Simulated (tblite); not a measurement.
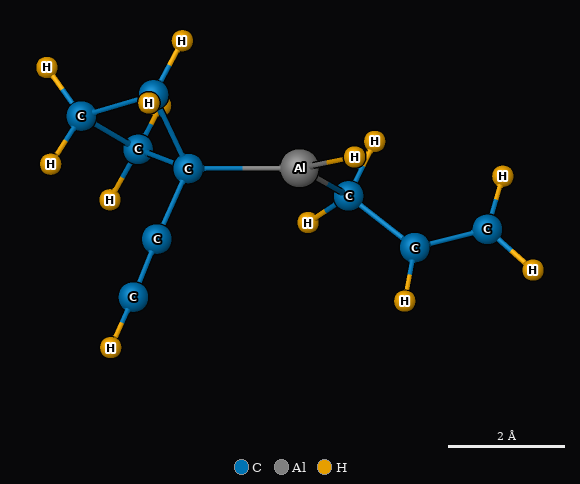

Starting structure of C9H13Al. The picture is a ball-and-stick view, seen at a tilt.

These are results of GFN2-xTB geometry optimisation, gas phase in tblite 0.8.0, not measurements.

```xyz
23

C    -2.2600   -2.2777   -0.8477
C    -1.8000   -1.2862   -0.3334
C    -1.2042   -0.1192    0.3308
Al    0.7147   -0.2266    0.6904
C     2.1218    0.5130   -0.4821
C     3.1805   -0.5247   -0.6030
C     4.4437   -0.2957   -0.2189
C    -1.6543    1.1226   -0.4364
C    -2.9703    0.9604    0.3382
C    -2.0931    0.4171    1.4688
H    -2.6997   -3.1357   -1.3047
H     1.1708   -1.1778    1.9113
H     1.7434    0.8365   -1.4706
H     2.5924    1.3651    0.0786
H     2.9371   -1.4908   -1.0040
H     4.7731    0.6424    0.2116
H     5.1636   -1.1135   -0.3276
H    -1.1376    2.0471   -0.1953
H    -1.8713    0.9550   -1.5119
H    -3.4918    1.8977    0.5494
H    -3.5470    0.1485   -0.1226
H    -2.5108   -0.4295    2.0176
H    -1.6059    1.1992    2.0901
```

Q: What does the optimiser find from here?

A: After 234 geometry steps the energy has fallen by 21.1 kcal/mol. The atom that moves furthest after the best rigid fit is H20 (2.69 Å). Largest moves by element: H 2.69 Å, C 1.32 Å, Al 0.37 Å. Some distances before and after: Al4–C9 3.887 → 2.978 Å, C3–Al4 1.955 → 2.024 Å, Al4–H12 1.614 → 1.547 Å, Al4–C5 1.975 → 2.011 Å. Bond angles that change, for instance: Al4–C3–C10 116.7° → 100.5°, Al4–C3–C8 115.2° → 101.7°, Al4–C5–C6 107.1° → 96.0°. Among other motions, torsion angles change about C3–C10 by about 60°, C3–C8 by about 60°, C8–C9 by about 60°.

Final geometry:

```xyz
23

C    -2.4964   -2.5504   -1.1702
C    -1.9603   -1.6194   -0.6359
C    -1.3581   -0.4815   -0.0044
Al    0.6153   -0.1814    0.3335
C     1.9326    0.3917   -1.0740
C     3.0898   -0.3602   -0.5188
C     3.8540    0.0668    0.4812
C    -1.7985    0.9077   -0.5534
C    -1.8496    1.3926    0.8932
C    -1.9471   -0.0555    1.3685
H    -2.9335   -3.3818   -1.6373
H     1.0795   -0.3420    1.8001
H     1.7136    0.0883   -2.1023
H     2.1400    1.4676   -1.0754
H     3.2678   -1.3442   -0.9405
H     3.7162    1.0465    0.9113
H     4.6713   -0.5182    0.8665
H    -1.1000    1.4242   -1.2230
H    -2.7821    0.8768   -1.0212
H    -0.8818    1.8257    1.1881
H    -2.6472    2.0779    1.1739
H    -2.9740   -0.3892    1.5121
H    -1.3564   -0.3146    2.2567
```

After the run, drawn alike:

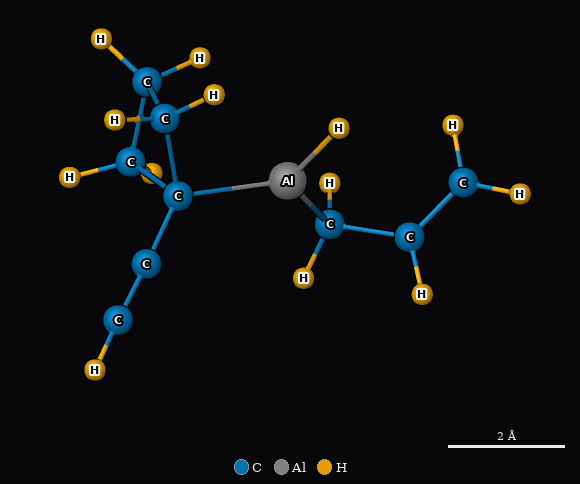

Run time: the GFN2-xTB geometry optimisation behind this (23 atoms in its input) took 2.6 s (wall time) on one thread of Arm Neoverse V1, with a peak memory of 0.18 GiB. The host was shared, so the time is rough.
